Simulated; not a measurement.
# RePt2: one candidate structure, part 2 of 3

Where does RePt2 go from the start given, cubic Laves (C15) type (Fd-3m, No. 227)?

DFT r2SCAN, scalar-relativistic, plane waves, PAW.

## 3. Coarse relaxation

File input.yaml:

```yaml
crystal:
  lattice:
    - [0.0, 3.5612906293, 3.5612906293]
    - [3.5612906293, 0.0, 3.5612906293]
    - [3.5612906293, 3.5612906293, 0.0]
  atoms:
    - { symbol: Re, position: [0.0, 0.0, 0.0] }
    - { symbol: Re, position: [0.25, 0.25, 0.25] }
    - { symbol: Pt, position: [0.625, 0.625, 0.625] }
    - { symbol: Pt, position: [0.125, 0.625, 0.625] }
    - { symbol: Pt, position: [0.625, 0.625, 0.125] }
    - { symbol: Pt, position: [0.625, 0.125, 0.625] }
basis:
  ecutwfc: 500
kpoints:
  mp_grid: { grid: [4, 4, 4] }
hamiltonian:
  xc: r2scan
scf:
  occupations: { method: gaussian, width: 0.1 }
  lower_state_search: "off"
output:
  forces: true
  stress: true
  eigenvalues: true
relax:
  adjacent_minimum: "off"
  f_tol: 0.04
  max_steps: 70
  cell: { stress_tol: 0.4 }
```

The run is started by

```console
$ dft run input.yaml --threads 1 --pin off --max-ram 2560MiB --backend cpu --events-out ev --progress --plain --runs-dir out
```

The program printed:

```text
Warning: RAYON_NUM_THREADS=1 ignored (pool sized by the plan → 1); use --threads N
Engine: dft, x86_64-unknown-linux-gnu
Pseudopotentials: kind: paw
Pseudopotential: Re, paw, valence charge 15, recommended cutoff 500 eV (meta_gga), Re.paw
Pseudopotential: Pt, paw, valence charge 18, recommended cutoff 500 eV (meta_gga), Pt.paw
Functional definition: r2SCAN
  parameter k0 = 0.174
  parameter k1 = 0.065
  parameter a1 = 4.9479
  exchange = r2scan_x(k0 = k0, k1 = k1, a1 = a1)
  correlation = r2scan_c
Crystal: 6 atoms, lattice volume = 90.334 Å³
Basis set: ecut = 500 eV, 2277 PW (Γ), exchange–correlation on 160×160×160 points (64 copies of the dense FFT grid, shifted against one another)
Bands: 62, of which v1, the nominal top of the filled ones, is band 51 counted from 1 (50 counted from 0)
Symmetry: 48 space group operations
Space group: Fd-3m (ITA 227), of the structure as read, at distance tolerance 4.5e-5 Å
k-points: 8 of 64
Non-local potential: Re, projectors of the file, l = 0: 3, l = 1: 2, l = 2: 2, l = 3: 1
Non-local potential: Pt, projectors of the file, l = 0: 3, l = 1: 2, l = 2: 2, l = 3: 1
PAW form: soft (Blöchl's): semilocal exchange-correlation on the pseudo side does not see the compensation charge
PAW frozen core: Re, regenerated for the run's functional (the file was generated under x = pbe(κ = 0.804, μ = 0.2195149727645171), c = pbe(β = 0.06672455060314922))
PAW frozen core: Pt, regenerated for the run's functional (the file was generated under x = pbe(κ = 0.804, μ = 0.2195149727645171), c = pbe(β = 0.06672455060314922))
PAW one-centre angular grid: Re, 590 points (default); XC on 160 Gauss nodes
PAW one-centre angular grid: Pt, 590 points (default); XC on 160 Gauss nodes
Initial density: superposition of atomic densities (neutral atoms: chi_scale 0, normalization atom), corrected by the library's trained network
Initial wavefunctions: pseudopotential atomic-orbital guess
Functional: x = r2scan, c = r2scan; τ floored in thin density (d = 2e-4 eV/Å³)
SCF iter   1: F=-71904.340914 eV  HF=-71904.894995 eV  |F-HF|=5.54e-1  |Δ(HF+E_count)|=         —  Δρ=2.07e-2  dr2=7.02e-1  dr2_τ=2.21e-1  ethr=1.77e-3  ⟨swp⟩=5.5  Hψ=1751  notcnv=0  defer=2
preconditioner: auto → Resta (q_TF=auto, 2.784 Å⁻¹)  ε∞=14.9  [insulator: Δε(μ)=0.123 eV  Ē_g=7.687 eV  σ=0.100 eV  W_gap=0.55  n_scr=26 (ndim 8)  ℏωp=28.7 eV  f_vac=0.000  D(μ)=8.96/eV (n_scr^D=112)  ε∞_Penn≈14.9]
SCF iter   2: F=-71904.835458 eV  HF=-71904.867625 eV  |F-HF|=3.22e-2  |Δ(HF+E_count)|=   2.74e-2  Δρ=7.52e-3  dr2=5.75e-2  dr2_τ=6.07e-2  ethr=6.88e-4  ⟨swp⟩=2.0  Hψ=674  notcnv=0  defer=28
SCF iter   3: F=-71904.874071 eV  HF=-71904.871559 eV  |F-HF|=2.51e-3  |Δ(HF+E_count)|=   3.93e-3  Δρ=4.12e-3  dr2=6.91e-3  dr2_τ=7.65e-4  ethr=5.64e-5  ⟨swp⟩=2.0  Hψ=593  notcnv=0  defer=28
SCF iter   4: F=-71904.875282 eV  HF=-71904.875695 eV  |F-HF|=4.12e-4  |Δ(HF+E_count)|=   4.14e-3  Δρ=7.73e-4  dr2=7.06e-4  dr2_τ=1.64e-4  ethr=6.77e-6  ⟨swp⟩=2.0  Hψ=712  notcnv=0  defer=28
SCF iter   5: F=-71904.875783 eV  HF=-71904.875775 eV  |F-HF|=8.44e-6  |Δ(HF+E_count)|=   8.02e-5  Δρ=1.73e-4  dr2=2.03e-5  dr2_τ=2.13e-6  ethr=6.92e-7  ⟨swp⟩=2.2  Hψ=755  notcnv=0  defer=28
SCF iter   6: F=-71904.875792 eV  HF=-71904.875792 eV  |F-HF|=8.74e-8  |Δ(HF+E_count)|=   1.75e-5  Δρ=2.77e-5  dr2=5.94e-7  dr2_τ=6.28e-8  ethr=1.99e-8  ⟨swp⟩=2.0  Hψ=717  notcnv=0  defer=28
SCF iter   7: F=-71904.875792 eV  HF=-71904.875793 eV  |F-HF|=1.03e-7  |Δ(HF+E_count)|=   2.27e-7  Δρ=8.20e-6  dr2=1.32e-7  dr2_τ=1.05e-8  ethr=9.80e-11  ⟨swp⟩=9.0  Hψ=2051  notcnv=0
SCF iter   8: F=-71904.875793 eV  HF=-71904.875793 eV  |F-HF|=3.20e-10  |Δ(HF+E_count)|=   5.41e-9  Δρ=1.06e-6  dr2=4.76e-10  dr2_τ=1.81e-10  ethr=9.80e-11  ⟨swp⟩=3.8  Hψ=1317  notcnv=0
SCF 1 converged in 8 iterations: F = -71904.875793 eV  dr2 = 4.76e-10
relax step   1: F+E_penalty+E_count = -71904.87579256 eV  Δ(F+E_penalty+E_count) = +0.000e0 eV  max|allowed force component| = 1.735e-18 eV/Å  Δτ_max = 0.0000 Å  P = +13.133 GPa  Ω = 90.334 Å³  (8 SCF iters, dr2 threshold 1.00e-7 eV, accepted)
Crystal: 6 atoms, lattice volume = 100.826 Å³
Basis set: ecut = 500 eV, 2637 PW (Γ), exchange–correlation on 160×160×160 points (64 copies of the dense FFT grid, shifted against one another)
Initial density: handed on by an earlier stage of this run
Initial wavefunctions: those handed on with the density
iter 1 solved again at ethr=1.91e-3 eV; its pass at ethr=3.10e-3 eV (dr2=1.95e0 eV) is discarded
SCF iter   1: F=-71902.910684 eV  HF=-71902.331443 eV  |F-HF|=5.79e-1  |Δ(HF+E_count)|=         —  Δρ=2.81e-2  dr2=1.97e0  dr2_τ=2.53e0  ethr=1.91e-3  ⟨swp⟩=1.0  Hψ=2106  notcnv=0
preconditioner: auto → Kerker (q_TF=auto, 2.734 Å⁻¹)  [metal: Δε(μ)=0.033 eV  Ē_g=6.682 eV  σ=0.100 eV  W_gap=0.19  n_scr=26 (ndim 8)  ℏωp=27.2 eV  f_vac=0.000  D(μ)=11.75/eV (n_scr^D=168)]
SCF iter   2: F=-71904.483431 eV  HF=-71904.621332 eV  |F-HF|=1.38e-1  |Δ(HF+E_count)|=    2.29e0  Δρ=1.38e-2  dr2=2.08e-1  dr2_τ=1.70e-1  ethr=1.91e-3  ⟨swp⟩=2.0  Hψ=812  notcnv=0
preconditioner: auto → Resta (q_TF=auto, 2.734 Å⁻¹)  ε∞=18.1  [insulator: Δε(μ)=0.132 eV  Ē_g=6.580 eV  σ=0.100 eV  W_gap=0.56  n_scr=26 (ndim 8)  ℏωp=27.2 eV  f_vac=0.000  D(μ)=8.52/eV (n_scr^D=112)  ε∞_Penn≈18.1]
SCF iter   3: F=-71904.608600 eV  HF=-71904.619059 eV  |F-HF|=1.05e-2  |Δ(HF+E_count)|=   2.27e-3  Δρ=5.48e-3  dr2=2.68e-2  dr2_τ=2.30e-3  ethr=2.04e-4  ⟨swp⟩=1.0  Hψ=608  notcnv=0  defer=1
SCF iter   4: F=-71904.613035 eV  HF=-71904.618193 eV  |F-HF|=5.16e-3  |Δ(HF+E_count)|=   8.66e-4  Δρ=2.66e-3  dr2=7.59e-3  dr2_τ=3.48e-3  ethr=2.63e-5  ⟨swp⟩=2.0  Hψ=864  notcnv=0  defer=1
SCF iter   5: F=-71904.615058 eV  HF=-71904.616691 eV  |F-HF|=1.63e-3  |Δ(HF+E_count)|=   1.50e-3  Δρ=1.46e-3  dr2=2.43e-3  dr2_τ=2.02e-4  ethr=7.45e-6  ⟨swp⟩=2.2  Hψ=700  notcnv=0  defer=1
SCF iter   6: F=-71904.616149 eV  HF=-71904.616139 eV  |F-HF|=9.16e-6  |Δ(HF+E_count)|=   5.52e-4  Δρ=1.43e-4  dr2=1.10e-5  dr2_τ=2.69e-6  ethr=2.39e-6  ⟨swp⟩=2.1  Hψ=753  notcnv=0  defer=1
SCF iter   7: F=-71904.616164 eV  HF=-71904.616168 eV  |F-HF|=3.94e-6  |Δ(HF+E_count)|=   2.87e-5  Δρ=6.60e-5  dr2=5.44e-6  dr2_τ=4.68e-7  ethr=1.08e-8  ⟨swp⟩=2.0  Hψ=810  notcnv=0  defer=1
SCF iter   8: F=-71904.616167 eV  HF=-71904.616168 eV  |F-HF|=2.92e-7  |Δ(HF+E_count)|=   4.81e-7  Δρ=2.08e-5  dr2=4.30e-7  dr2_τ=3.14e-8  ethr=5.88e-10  ⟨swp⟩=6.6  Hψ=1918  notcnv=0
SCF 2 converged in 8 iterations: F = -71904.616167 eV  dr2 = 4.30e-7
relax step   2: F+E_penalty+E_count = -71904.61616744 eV  Δ(F+E_penalty+E_count) = +2.596e-1 eV  max|allowed force component| = 8.481e-18 eV/Å  Δτ_max = 0.0000 Å  P = -17.444 GPa  Ω = 100.826 Å³  energy of the carried Pulay correction = -4.718e-3 eV  (8 SCF iters, dr2 threshold 6.00e-7 eV, rejected (line search))
Crystal: 6 atoms, lattice volume = 94.560 Å³
Basis set: ecut = 500 eV, 2421 PW (Γ), exchange–correlation on 160×160×160 points (64 copies of the dense FFT grid, shifted against one another)
iter 1 solved again at ethr=5.08e-4 eV; its pass at ethr=3.10e-3 eV (dr2=5.18e-1 eV) is discarded
SCF iter   1: F=-71904.567980 eV  HF=-71904.401251 eV  |F-HF|=1.67e-1  |Δ(HF+E_count)|=         —  Δρ=1.44e-2  dr2=5.29e-1  dr2_τ=8.21e-1  ethr=5.08e-4  ⟨swp⟩=1.1  Hψ=2066  notcnv=0
preconditioner: auto → Resta (q_TF=auto, 2.763 Å⁻¹)  ε∞=16.5  [insulator: Δε(μ)=0.135 eV  Ē_g=7.132 eV  σ=0.100 eV  W_gap=0.55  n_scr=26 (ndim 8)  ℏωp=28.1 eV  f_vac=0.000  D(μ)=7.26/eV (n_scr^D=64)  ε∞_Penn≈16.5]
SCF iter   2: F=-71904.946314 eV  HF=-71905.019234 eV  |F-HF|=7.29e-2  |Δ(HF+E_count)|=   6.18e-1  Δρ=8.12e-3  dr2=9.34e-2  dr2_τ=5.56e-2  ethr=5.08e-4  ⟨swp⟩=2.2  Hψ=828  notcnv=0
SCF iter   3: F=-71905.014281 eV  HF=-71905.015104 eV  |F-HF|=8.23e-4  |Δ(HF+E_count)|=   4.13e-3  Δρ=2.63e-3  dr2=4.80e-3  dr2_τ=4.27e-4  ethr=9.16e-5  ⟨swp⟩=1.0  Hψ=578  notcnv=0
SCF iter   4: F=-71905.013614 eV  HF=-71905.015477 eV  |F-HF|=1.86e-3  |Δ(HF+E_count)|=   3.74e-4  Δρ=1.09e-3  dr2=2.15e-3  dr2_τ=1.96e-4  ethr=4.71e-6  ⟨swp⟩=2.0  Hψ=875  notcnv=0
SCF iter   5: F=-71905.015041 eV  HF=-71905.015214 eV  |F-HF|=1.73e-4  |Δ(HF+E_count)|=   2.63e-4  Δρ=3.70e-4  dr2=2.24e-4  dr2_τ=1.77e-5  ethr=2.11e-6  ⟨swp⟩=1.0  Hψ=507  notcnv=0
SCF iter   6: F=-71905.015172 eV  HF=-71905.015175 eV  |F-HF|=2.78e-6  |Δ(HF+E_count)|=   3.96e-5  Δρ=6.98e-5  dr2=5.40e-6  dr2_τ=3.31e-7  ethr=2.19e-7  ⟨swp⟩=2.0  Hψ=686  notcnv=0
SCF iter   7: F=-71905.015182 eV  HF=-71905.015183 eV  |F-HF|=1.01e-6  |Δ(HF+E_count)|=   8.00e-6  Δρ=2.79e-5  dr2=1.20e-6  dr2_τ=7.97e-8  ethr=5.29e-9  ⟨swp⟩=2.4  Hψ=728  notcnv=0
SCF iter   8: F=-71905.015183 eV  HF=-71905.015183 eV  |F-HF|=4.79e-8  |Δ(HF+E_count)|=   1.48e-7  Δρ=7.28e-6  dr2=6.48e-8  dr2_τ=3.74e-9  ethr=1.18e-9  ⟨swp⟩=2.1  Hψ=614  notcnv=0
SCF iter   9: F=-71905.015183 eV  HF=-71905.015183 eV  |F-HF|=9.17e-10  |Δ(HF+E_count)|=   4.54e-9  Δρ=1.13e-6  dr2=1.35e-9  dr2_τ=7.55e-11  ethr=3.76e-12  ⟨swp⟩=6.1  Hψ=2064  notcnv=0
SCF 3 converged in 9 iterations: F = -71905.015183 eV  dr2 = 1.35e-9
relax step   3: F+E_penalty+E_count = -71905.01518260 eV  Δ(F+E_penalty+E_count) = -1.394e-1 eV  max|allowed force component| = 1.079e-17 eV/Å  Δτ_max = 0.0000 Å  P = -1.738 GPa  Ω = 94.560 Å³  energy of the carried Pulay correction = -1.965e-3 eV  (9 SCF iters, accepted)
[... 10 lines left out ...]
relax step   4: F+E_penalty+E_count = -71905.01847779 eV  Δ(F+E_penalty+E_count) = -3.295e-3 eV  max|allowed force component| = 1.311e-17 eV/Å  Δτ_max = 0.0000 Å  P = -0.021 GPa  Ω = 94.009 Å³  energy of the carried Pulay correction = -1.713e-3 eV  (6 SCF iters, dr2 threshold 6.00e-7 eV, accepted)
Initial wavefunctions: pseudopotential atomic-orbital guess (no wavefunctions were taken with the density)
iter 1 solved again at ethr=4.12e-8 eV; its pass at ethr=3.10e-3 eV (dr2=4.20e-5 eV) is discarded
SCF iter   1: F=-71905.020306 eV  HF=-71905.019867 eV  |F-HF|=4.39e-4  |Δ(HF+E_count)|=         —  Δρ=3.61e-4  dr2=3.73e-6  dr2_τ=1.92e-5  ethr=4.12e-8  ⟨swp⟩=3.9  Hψ=3069  notcnv=0
preconditioner: auto → Resta (q_TF=auto, 2.766 Å⁻¹)  ε∞=16.2  [insulator: Δε(μ)=0.143 eV  Ē_g=7.218 eV  σ=0.100 eV  W_gap=0.59  n_scr=26 (ndim 8)  ℏωp=28.1 eV  f_vac=0.000  D(μ)=7.97/eV (n_scr^D=112)  ε∞_Penn≈16.2]
SCF iter   2: F=-71905.020308 eV  HF=-71905.020180 eV  |F-HF|=1.29e-4  |Δ(HF+E_count)|=   3.13e-4  Δρ=1.83e-4  dr2=9.95e-7  dr2_τ=1.11e-5  ethr=3.65e-9  ⟨swp⟩=2.0  Hψ=708  notcnv=0
SCF iter   3: F=-71905.020309 eV  HF=-71905.020309 eV  |F-HF|=3.85e-8  |Δ(HF+E_count)|=   1.29e-4  Δρ=8.46e-6  dr2=9.06e-8  dr2_τ=2.57e-8  ethr=9.75e-10  ⟨swp⟩=2.6  Hψ=885  notcnv=0
SCF iter   4: F=-71905.020309 eV  HF=-71905.020309 eV  |F-HF|=1.14e-8  |Δ(HF+E_count)|=   1.60e-8  Δρ=4.34e-6  dr2=8.03e-9  dr2_τ=1.32e-9  ethr=8.88e-11  ⟨swp⟩=1.1  Hψ=512  notcnv=0
SCF iter   5: F=-71905.020309 eV  HF=-71905.020309 eV  |F-HF|=5.68e-10  |Δ(HF+E_count)|=   1.32e-8  Δρ=8.97e-7  dr2=5.15e-10  dr2_τ=2.98e-10  ethr=3.76e-12  ⟨swp⟩=4.2  Hψ=1580  notcnv=0
SCF 5 converged in 5 iterations: F = -71905.020309 eV  dr2 = 5.15e-10
relax step   5: F+E_penalty+E_count = -71905.02030872 eV  Δ(F+E_penalty+E_count) = -1.831e-3 eV  max|allowed force component| = 1.099e-17 eV/Å  Δτ_max = 0.0000 Å  P = -0.008 GPa  Ω = 94.009 Å³  stress off target by 7.99e-3 GPa  SCF on the basis re-selected at this cell (its energy is not comparable with the rows above)  (5 SCF iters)
basis re-selected at this cell: Δ(F+E_penalty+E_count) = -1.831e-3 eV, ΔP = +0.013 GPa vs the last step (what re-selecting the basis moved, of the pressure what is left beyond the Pulay correction that the steps carried, after the strain that the cell walked since its last selection, with what the two solves' SCF thresholds leave and, on support functions, any second-order correction that the steps lacked; it is no measure of the basis error at this ecutwfc). This SCF's stress stands 7.99e-3 GPa from its target on what of the cell is left free (relax.cell.stress_tol is 4.00e-1 GPa) and its largest allowed force component is 1.10e-17 eV/Å (relax.f_tol is 4.00e-2 eV/Å): within both
SCF converged after 5 iterations
Free energy (F): -71905.020309 eV
Harris-Foulkes:  -71905.020309 eV  (|F-HF|=5.68e-10)
Internal energy: -71904.980465 eV  (E = F + TS)
E sigma→0 (E₀):  -71905.000387 eV
Entropy (-TS):   -0.039844 eV (-6.641 meV/atom)
Fermi energy:    22.707125 eV
--- Per-component energies (eV) ---
  E_band       = -889.738829
  E_kinetic    = 3625.783220
  E_local      = -8298.734496  (includes V_loc(G=0)·N_el)
  E_nonlocal   = 909.416246
  E_hartree    = 3127.199550
  E_xc         = -1770.488372
  E_vxc        = -2027.603583  (∫ρ·V_xc dr)
  E_paw        = -55298.676996  (= ΣΔE_a)
  E_vpaw       = -1475.117448  (= ΣTr[D̂ρ^β])
  E_aug_tail   = 0.000543  (compensation charges beyond the density's cutoff)
  E_vtau       = 122.117956  (kinetic-family band-sum trace: ∫τ·v_τ [+ j·A + Jᵃ·Aᵃ] dr)
  E_ewald      = -14197.612442
  E_core_change = -1.867719  (= ΣΔE_core)
  E_smearing   = -0.039844  (= −TS)
  E_closure    = 0.000000  (closes the sum)
  Σ components = -71905.020309   (vs F -71905.020309, Δ=0.00e0)
--- Forces (eV/Å), atoms counted from 1 ---
  atom   1  Re    -0.00000000    -0.00000000     0.00000000
  atom   2  Re     0.00000000     0.00000000    -0.00000000
  atom   3  Pt     0.00000000     0.00000000     0.00000000
  atom   4  Pt     0.00000000     0.00000000     0.00000000
  atom   5  Pt     0.00000000     0.00000000    -0.00000000
  atom   6  Pt     0.00000000     0.00000000    -0.00000000
  max |Σ_I F_I| component: 3.47e-18 eV/Å
--- Stress (GPa, compression-positive) ---
       -0.007987       0.000000       0.000000
        0.000000      -0.007987      -0.000000
        0.000000       0.000000      -0.007987
  P = ⅓ Tr σ = -0.0080 GPa (-0.080 kbar)
--- Band table (eV; the first three rows and the last of 8) ---
  k-point 0: bands = ["-78.4781", "-78.3967", "-78.3967", "-78.3967", "-59.9636", "-59.9490", "-32.8968", "-32.3244", "-32.3244", "-32.3244", "-32.1283", "-32.1283", "-31.7789", "-31.7789", "-31.7789", "-31.7733", "-31.7733", "-31.7733", "-21.1744", "-21.1744", "-21.1744", "-21.0732", "-21.0732", "-21.0732", "11.4907", "13.6694", "14.9090", "14.9090", "14.9090", "16.4209", "16.4209", "16.5000", "16.5000", "16.5000", "19.4492", "19.4492", "19.8394", "19.8394", "19.8394", "20.2845", "20.2845", "20.3074", "20.3074", "20.3074", "20.6103", "20.6103", "20.6103", "22.3162", "22.3162", "22.3162", "23.1290", "23.7848", "23.7848", "23.7848", "23.9412", "23.9412", "27.4137", "27.4137", "27.4137", "27.9400", "28.1189", "30.9783"]
  k-point 1: bands = ["-78.4697", "-78.4053", "-78.3967", "-78.3967", "-59.9621", "-59.9505", "-32.8101", "-32.3035", "-32.2878", "-32.2878", "-32.1024", "-32.1024", "-31.8903", "-31.8429", "-31.8429", "-31.7789", "-31.7747", "-31.7747", "-21.1773", "-21.1773", "-21.1694", "-21.0797", "-21.0698", "-21.0698", "12.2071", "14.1809", "15.1605", "15.2740", "15.2740", "16.0603", "16.6227", "16.6227", "16.8461", "16.8461", "18.7037", "18.9579", "18.9579", "19.1588", "19.1588", "19.8499", "20.1063", "20.1063", "20.4628", "20.4628", "20.5495", "20.8239", "21.2307", "21.2307", "22.0125", "22.0125", "23.1804", "23.1804", "23.6697", "23.6697", "23.7844", "24.3342", "24.8162", "27.2937", "27.2937", "28.0187", "29.1666", "30.1875"]
  k-point 2: bands = ["-78.4579", "-78.4172", "-78.3967", "-78.3967", "-59.9600", "-59.9526", "-32.7075", "-32.2543", "-32.2543", "-32.2335", "-32.0724", "-31.9929", "-31.9929", "-31.9891", "-31.9891", "-31.7789", "-31.7747", "-31.7747", "-21.1801", "-21.1801", "-21.1678", "-21.0828", "-21.0666", "-21.0666", "13.1974", "15.1560", "15.1769", "15.6600", "15.6600", "15.9105", "17.0956", "17.0956", "17.5671", "17.7483", "17.7483", "17.7788", "17.9221", "17.9221", "18.3074", "18.3074", "20.2909", "20.2909", "20.4902", "20.7491", "20.7491", "20.9256", "20.9256", "21.3706", "21.3706", "21.8040", "22.2334", "23.2503", "23.2503", "23.7840", "23.9390", "23.9390", "24.7812", "26.2362", "26.2362", "28.4251", "29.9627", "29.9627"]
  k-point 7: bands = ["-78.4375", "-78.4375", "-78.3967", "-78.3967", "-59.9563", "-59.9563", "-32.4936", "-32.4936", "-32.1632", "-32.1632", "-32.0494", "-32.0494", "-32.0063", "-32.0063", "-31.8539", "-31.8539", "-31.8459", "-31.8459", "-21.1897", "-21.1897", "-21.1238", "-21.1238", "-21.0586", "-21.0586", "14.7884", "14.7884", "15.7424", "15.7424", "16.5413", "16.5413", "16.5555", "16.5555", "17.1719", "17.1719", "17.5476", "17.5476", "18.2988", "18.2988", "18.3842", "18.3842", "19.1106", "19.1106", "19.6605", "19.6605", "21.2591", "21.2591", "21.4724", "21.4724", "22.0454", "22.0454", "22.7374", "22.7374", "23.1531", "23.1531", "23.5774", "23.5774", "23.7741", "23.7741", "29.0014", "29.0014", "29.3349", "29.3349"]
--- Relaxed structure (4 steps of the walk, 3 accepted, 1 SCFs on fresh bases) ---
  F+E_penalty+E_count = -71905.02030872 eV   max|allowed force component| = 1.099e-17 eV/Å   (the final SCF, on the basis selected at the relaxed cell)
  cell:  # Å, volume = 94.0088 Å³
    - [-5.732293580374802e-34, 3.608939154510525, 3.608939154510525]
    - [3.608939154510525, 8.916901491239918e-35, 3.608939154510525]
    - [3.608939154510525, 3.608939154510525, -1.5286116098686767e-34]
  atoms:
    - { symbol: Re, position: [3.67043820394775e-36, -1.4934077104791412e-36, 8.552619795769532e-36] }
    - { symbol: Re, position: [0.25, 0.25, 0.25] }
    - { symbol: Pt, position: [0.625, 0.625, 0.625] }
    - { symbol: Pt, position: [0.1250000000000001, 0.625, 0.625] }
    - { symbol: Pt, position: [0.625, 0.625, 0.1250000000000001] }
    - { symbol: Pt, position: [0.625, 0.1250000000000001, 0.625] }
```

Wall time 19 s (1 thread of Intel Xeon 6975P-C (Granite Rapids), shared host); peak memory 0.71 GiB.

Relaxation path:

| step | E - E(step 1) (eV/cell) | largest force component (eV/Å) | pressure (GPa) | volume (Å³) |
| --- | --- | --- | --- | --- |
| 1 | 0.0000 | 0.0000 | 13.13 | 90.33 |
| 2 | 0.2596 | 0.0000 | -17.44 | 100.83 |
| 3 | -0.1394 | 0.0000 | -1.74 | 94.56 |
| 4 | -0.1427 | 0.0000 | -0.02 | 94.01 |
| 5 | -0.1445 | 0.0000 | -0.01 | 94.01 |

Step 1 is the start. Step 5 repeats the geometry before it on a plane-wave basis chosen anew for that cell, so its energy need not be comparable with the rows above. Step 2 was tried and not accepted.

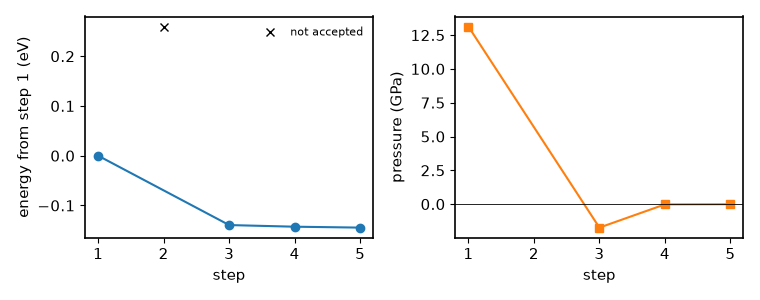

Energy and pressure along the relaxation.

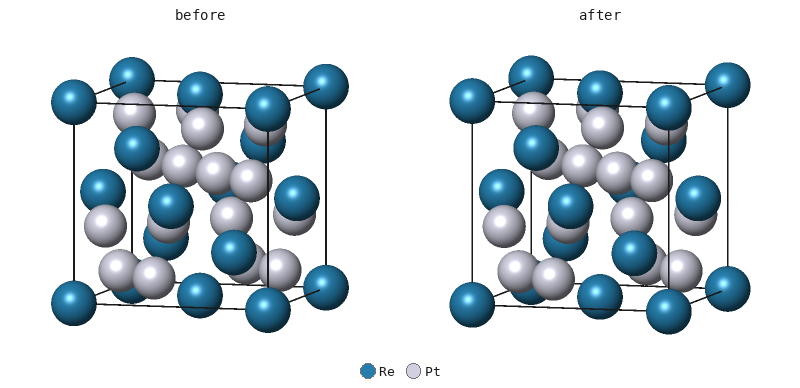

Before and after, at one scale. The change is too small to see at this scale.

Lengths and angles in the start's conventional setting:

|  | before | after | change |
| --- | --- | --- | --- |
| a (Å) | 7.123 | 7.218 | +1.3 % |
| b (Å) | 7.123 | 7.218 | +1.3 % |
| c (Å) | 7.123 | 7.218 | +1.3 % |
| volume (Å³/atom) | 15.06 | 15.67 | +4.1 % |
| shortest distance (Å) | 2.518 | 2.552 | +1.3 % |
| space group (0.01 Å) | Fd-3m | Fd-3m | same |

The run keeps the 48 symmetry operations of the start, so it could not have lowered the symmetry.

(Continued in part 3 of 3.)
